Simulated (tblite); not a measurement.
**C3H4F (SMILES C=[C]CF) at GFN1-xTB**

What is the electronic atomisation energy of C3H4F at GFN1-xTB? 

The calculation is run with tblite 0.8.0.

13 further runs of the same task are left out: 13 set aside as unsound or not needed.

### Step 1. The structure to begin with

C3H4F has 8 atoms, charge 0, and is taken as a doublet. As SMILES, `C=[C]CF`. Geometry: optimised at GFN1-xTB.

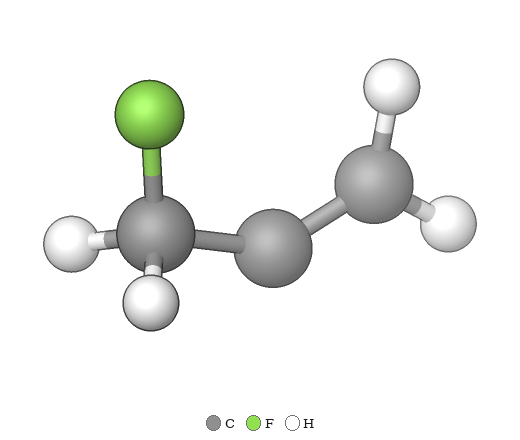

The structure, seen from a chosen angle (carbon grey, fluorine green, hydrogen white).

### Step 2. The harmonic vibrations at GFN1-xTB

input.xyz reads:

```xyz
8

C     -0.858420     1.152273     0.223757
C     -0.013664     0.415167    -0.433516
C      0.712453    -0.846151    -0.307200
F      0.412158    -1.460174     0.895701
H     -1.230490     2.092678    -0.164785
H     -1.254504     0.885642     1.205616
H      1.797429    -0.688473    -0.319583
H      0.435028    -1.550953    -1.099978
```

job.py reads:

```python
import json
import numpy as np
from tblite.interface import Calculator
from tblite.interface import symbols_to_numbers
from ase.data import atomic_masses

symbols = list(map(str, np.loadtxt("input.xyz", skiprows=2, usecols=0, dtype=str, ndmin=1)))
numbers = np.array(symbols_to_numbers(symbols))
positions = np.loadtxt("input.xyz", skiprows=2, usecols=(1, 2, 3), ndmin=2) / 0.5291772

tb = Calculator("GFN1-xTB", numbers, positions, charge=0, uhf=1)
tb.set("verbosity", 0)
tb.set("accuracy", 0.01)
tb.add("spin-polarization", 1.0)
wfn = tb.singlepoint()
h = 0.005  # bohr
n = positions.size
H, D = np.zeros((n, n)), np.zeros((n, 3))
for a in range(n):
    g, d = [], []
    for sign in (1, -1):
        x = positions.ravel().copy()
        x[a] += sign * h
        tb.update(x.reshape(-1, 3))
        y = tb.singlepoint()
        g.append(y.get('gradient').ravel())
        d.append(y.get('dipole'))
    H[a], D[a] = (g[0] - g[1]) / (2 * h), (d[0] - d[1]) / (2 * h)
mass = np.repeat(atomic_masses[numbers], 3)
H = (H + H.T) / 2 / np.sqrt(np.outer(mass, mass))
# project out translations and rotations
com = positions - atomic_masses[numbers] @ positions / atomic_masses[numbers].sum()
T = [np.tile(v, len(numbers)) for v in np.eye(3)] + [np.cross(com, v).ravel() for v in np.eye(3)]
U, sv, _ = np.linalg.svd((np.array(T) * np.sqrt(mass)).T)
Q = U[:, (sv > 1e-3 * sv.max()).sum():]
w, V = np.linalg.eigh(Q.T @ H @ Q)
freq = np.sign(w) * np.sqrt(np.abs(w)) * 5140.487
inten = (((Q @ V).T / np.sqrt(mass)) @ D) ** 2
inten = inten.sum(axis=1) * 974.88
print(f"E = {wfn.get('energy'):.8f} Eh, max gradient {np.abs(wfn.get('gradient')).max():.2e} Eh/bohr")
print("mode   frequency/cm^-1   IR/(km/mol)")
for i, (v, s) in enumerate(zip(freq, inten), 1):
    print(f"{i:4d} {v:14.2f} {s:14.3f}")
zpe = freq[freq > 0].sum() / 2 / 219474.63
print(f"imaginary modes: {(freq < -10).sum()}, zero-point energy {zpe:.6f} Eh = {zpe * 27.211386:.4f} eV")
out = {k: np.asarray(wfn.get(k)).tolist() for k in ("energy", "gradient", "charges", "dipole", "orbital-energies", "orbital-occupations")}
out.update(symbols=symbols, positions=(positions * 0.529177210903).tolist(), frequencies=freq.tolist(), intensities=inten.tolist(), zpe=zpe)
json.dump(out, open("results.json", "w"))
```

Launch:

```bash
python job.py
```

Output:

```text
E = -13.52207209 Eh, max gradient 2.44e-05 Eh/bohr
mode   frequency/cm^-1   IR/(km/mol)
   1         100.43         11.610
   2         155.89          6.182
   3         406.75          1.259
   4         505.98          9.656
   5         837.39         38.117
   6         918.79         17.237
   7         964.13          2.894
   8         976.31         78.656
   9         990.81         17.153
  10        1201.94          4.487
  11        1299.56          4.559
  12        1351.62         17.354
  13        1419.56          4.902
  14        1795.60         35.265
  15        2973.63          0.102
  16        2984.90         19.229
  17        3001.14         14.201
  18        3095.97          1.608
imaginary modes: 0, zero-point energy 0.056910 Eh = 1.5486 eV
```

It took 0.47 s on 1 thread of Intel Xeon at 2.70GHz, shared host.

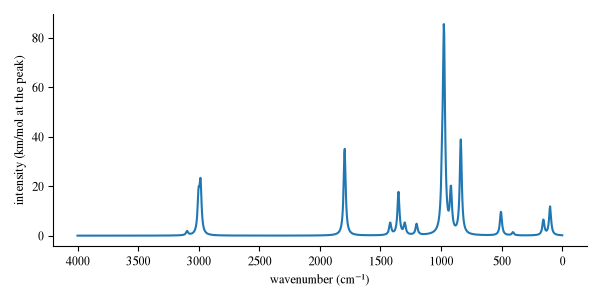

Harmonic infrared spectrum, unscaled, lines broadened by 10 cm⁻¹.

### Step 3. The C atom: the energy at GFN1-xTB

xtb_job.py reads:

```python
"""GFN1-xTB single point"""
import json
import numpy as np
from tblite.interface import Calculator
from tblite.interface import symbols_to_numbers

geometry = """
C      0.000000     0.000000     0.000000
"""
lines = [l.split() for l in geometry.strip().splitlines()]
symbols = [l[0] for l in lines]
numbers = np.array(symbols_to_numbers(symbols))
positions = np.array([l[1:4] for l in lines], float) / 0.52917721

calc = Calculator("GFN1-xTB", numbers, positions, charge=0, uhf=2)
calc.set("verbosity", 0)
calc.set("accuracy", 0.1)
calc.add("spin-polarization", 1.0)
sp = calc.singlepoint()

print(f"Energy: {sp.get('energy'):.8f} Eh")
eps = np.atleast_2d(sp.get("orbital-energies")) * 27.211386
occ = np.atleast_2d(sp.get("orbital-occupations"))
filled = occ.sum(axis=0) if eps.shape[0] == 1 else occ[0]
homo = np.nonzero(filled > 0.5)[0].max()
print(f"HOMO {eps[0, homo]:.4f} eV")
if homo + 1 < eps.shape[1]:
    print(f"LUMO {eps[0, homo + 1]:.4f} eV, gap {eps[0, homo + 1] - eps[0, homo]:.4f} eV")
mu = sp.get("dipole") * 2.541746
print(f"|mu|: {np.linalg.norm(mu):.4f} D, components " + " ".join(f"{c:.4f}" for c in mu))
q = sp.get("charges")
print("Charges:", " ".join(f"{s}{i + 1}={c:+.4f}" for i, (s, c) in enumerate(zip(symbols, q))))
out = {k: np.asarray(sp.get(k)).tolist() for k in ("energy", "gradient", "charges", "dipole", "orbital-energies", "orbital-occupations")}
out.update(symbols=symbols, positions=(positions * 0.529177210903).tolist())
json.dump(out, open("results.json", "w"))
```

Run the same way, it converges to -1.78467 Eh (log not shown).

### Step 4. The F atom: the energy at GFN1-xTB

script.py reads:

```python
# GFN1-xTB single point
import json
import numpy as np
from tblite.interface import Calculator

symbols = ["F"]
numbers = np.array([9])
positions = np.array([
    [0.000000, 0.000000, 0.000000],
]) / 0.529177210903

calc = Calculator("GFN1-xTB", numbers, positions, charge=0, uhf=1)
calc.set("accuracy", 0.1)
calc.add("spin-polarization", 1.0)
result = calc.singlepoint()

print(f"Total energy: {result.get('energy'):.8f} Eh")
eps = np.atleast_2d(result.get("orbital-energies")) * 27.211386
occ = np.atleast_2d(result.get("orbital-occupations"))
filled = occ.sum(axis=0) if eps.shape[0] == 1 else occ[0]
homo = np.nonzero(filled > 0.5)[0].max()
print("  MO   occupation   energy/eV")
for i in range(max(0, homo - 4), min(eps.shape[1], homo + 5)):
    print(f"{i + 1:4d} {filled[i]:10.4f} {eps[0, i]:12.4f}")
mu = result.get("dipole") * 2.541746
print(f"Dipole moment: {np.linalg.norm(mu):.4f} D, components " + " ".join(f"{c:.4f}" for c in mu))
q = result.get("charges")
print("Charges:", " ".join(f"{s}{i + 1}={c:+.4f}" for i, (s, c) in enumerate(zip(symbols, q))))
out = {k: np.asarray(result.get(k)).tolist() for k in ("energy", "gradient", "charges", "dipole", "orbital-energies", "orbital-occupations")}
out.update(symbols=symbols, positions=(positions * 0.529177210903).tolist())
json.dump(out, open("results.json", "w"))
```

Run the same way, it converges to -5.01191 Eh (log not shown).

### Step 5. The H atom: a single-point energy at GFN1-xTB

input.xyz reads:

```xyz
1

H      0.000000     0.000000     0.000000
```

job.py reads:

```python
"""GFN1-xTB single point"""
import json
import numpy as np
from tblite.interface import Calculator
from tblite.interface import symbols_to_numbers

symbols = list(map(str, np.loadtxt("input.xyz", skiprows=2, usecols=0, dtype=str, ndmin=1)))
numbers = np.array(symbols_to_numbers(symbols))
positions = np.loadtxt("input.xyz", skiprows=2, usecols=(1, 2, 3), ndmin=2) / 0.529177210903

tb = Calculator("GFN1-xTB", numbers, positions, charge=0, uhf=1)
tb.set("accuracy", 0.1)
tb.add("spin-polarization", 1.0)
wfn = tb.singlepoint()

print(f"Energy: {wfn.get('energy') * 627.5095:.8f} kcal/mol")
eps = np.atleast_2d(wfn.get("orbital-energies")) * 27.211386
occ = np.atleast_2d(wfn.get("orbital-occupations"))
filled = occ.sum(axis=0) if eps.shape[0] == 1 else occ[0]
homo = np.nonzero(filled > 0.5)[0].max()
print(f"HOMO {eps[0, homo]:.4f} eV")
if homo + 1 < eps.shape[1]:
    print(f"LUMO {eps[0, homo + 1]:.4f} eV, gap {eps[0, homo + 1] - eps[0, homo]:.4f} eV")
mu = wfn.get("dipole") * 2.541746
print(f"dipole: {np.linalg.norm(mu):.4f} D, components " + " ".join(f"{c:.4f}" for c in mu))
q = wfn.get("charges")
print("Charges:", " ".join(f"{s}{i + 1}={c:+.4f}" for i, (s, c) in enumerate(zip(symbols, q))))
out = {k: np.asarray(wfn.get(k)).tolist() for k in ("energy", "gradient", "charges", "dipole", "orbital-energies", "orbital-occupations")}
out.update(symbols=symbols, positions=(positions * 0.529177210903).tolist())
json.dump(out, open("results.json", "w"))
```

Launch:

```bash
python job.py
```

Output:

```text
------------------------------------------------------------
  cycle        total energy    energy error   density error
------------------------------------------------------------
      1    -0.4372419744618  -4.3724197E-01   5.0000000E-01
      2    -0.4372419744618   0.0000000E+00   3.0000000E-01
      3    -0.4372419744618   0.0000000E+00   1.7998200E-05
      4    -0.4372419744618   0.0000000E+00   1.4044321E-14
------------------------------------------------------------

 total:                                   0.001 sec
Energy: -274.37349277 kcal/mol
HOMO -12.8725 eV
LUMO -4.1209 eV, gap 8.7516 eV
dipole: 0.0000 D, components 0.0000 0.0000 0.0000
Charges: H1=+0.0000
```

Run time: 0.19 s. Hardware: 1 thread of Intel Xeon at 2.70GHz, shared host.

### Step 6. What came out

Level: GFN1-xTB.

```
                                       quantity         value
                         molecule: total energy  -13.52207 Eh
                        molecule: dipole moment        1.55 D
molecule: HOMO energy (as the program lists it)     -10.67 eV
molecule: LUMO energy (as the program lists it)      -6.76 eV
             molecule: largest force on an atom    0.002 eV/Å
           molecule: lowest harmonic wavenumber      100 cm⁻¹
          molecule: highest harmonic wavenumber     3096 cm⁻¹
                    molecule: zero-point energy  149.4 kJ/mol
                           C atom: total energy   -1.78467 Eh
                          C atom: dipole moment        0.00 D
  C atom: HOMO energy (as the program lists it)     -11.29 eV
               C atom: largest force on an atom    0.000 eV/Å
                           F atom: total energy   -5.01191 Eh
                          F atom: dipole moment        0.00 D
  F atom: HOMO energy (as the program lists it)     -18.09 eV
               F atom: largest force on an atom    0.000 eV/Å
                           H atom: total energy   -0.43724 Eh
                          H atom: dipole moment        0.00 D
  H atom: HOMO energy (as the program lists it)     -12.87 eV
               H atom: largest force on an atom    0.000 eV/Å
                  electronic atomisation energy     38.291 eV
```

What this shows: Taking the molecule apart into free atoms costs 38.29 eV (883 kcal/mol), before zero-point energy and without spin-orbit coupling. Tight-binding and semi-empirical models aren't fitted to free atoms, so this value can be far from the true one. All 18 modes (molecule) are real, so the shape is a minimum at this level.
